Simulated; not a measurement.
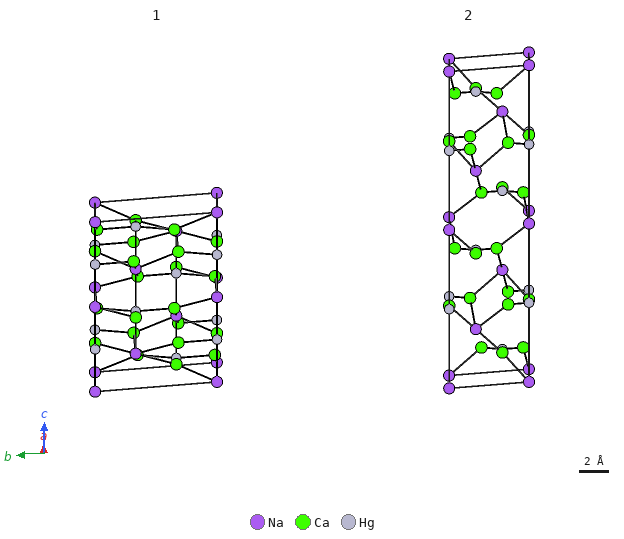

Two geometries of solid NaCa₃Hg (built on the calcite type) (coarse preliminary run), drawn at one scale. One is the start of a relaxation, the other its converged end. Style: ball-and-stick. Shown: the conventional cell (3 times the calculation's cell), from a free direction. Lengths and directions refer to the drawn axes.

These are results of an electronic-structure code, DFT PBE, scalar-relativistic, plane waves, PAW, not measurements. Settings: plane-wave cutoff 420 eV; k-point mesh 3 × 3 × 3; occupations gaussian; smearing width 0.1 eV; no spin polarisation; cell and atoms relaxed; force threshold 0.04 eV/Å; at most 70 steps.

Which of the two is the end point?

Structure 1 is the relaxed one. Case: calcite type (R-3c, No. 167). After 18 accepted moves (22 points after the start) the energy has fallen by 85.921 eV per cell of the calculation. The largest force component goes from 48 to 0.00022 eV/Å. The pressure goes from 95.63 to 0.13 GPa. The line search rejected the trial step at point 17 of the run. The SCF was repeated 3 times at an unchanged geometry on a basis and grid sized afresh for the cell, which shifted the energy by 1.039 eV per cell of the calculation at most. The largest moves relative to the cell, 0.54 Å, are those of Ca atoms. Na and Hg stay in place. The volume changes by +24.9 %, with a = b 6.513 → 9.948 Å (+52.7 %), c 22.587 → 12.091 Å (−46.5 %). Near-neighbour distances that change, for instance: Hg–Na 5.647 → 3.023 Å, Ca–Ca 2.955 → 5.457 Å, Ca–Hg 1.706 → 3.150 Å, Ca–Na 3.079 → 3.548 Å. New bonds form, among them: Hg–Na (5.65 → 3.02 Å). Bond angles that change, for instance: Ca–Na–Ca 93.5° → 67.7°, Ca–Na–Ca 86.5° → 112.3°. The space group stays R-3c (No. 167). The run took 3.2 min on 1 thread of Arm Neoverse V2, on a shared host, peak memory 0.6 GiB.
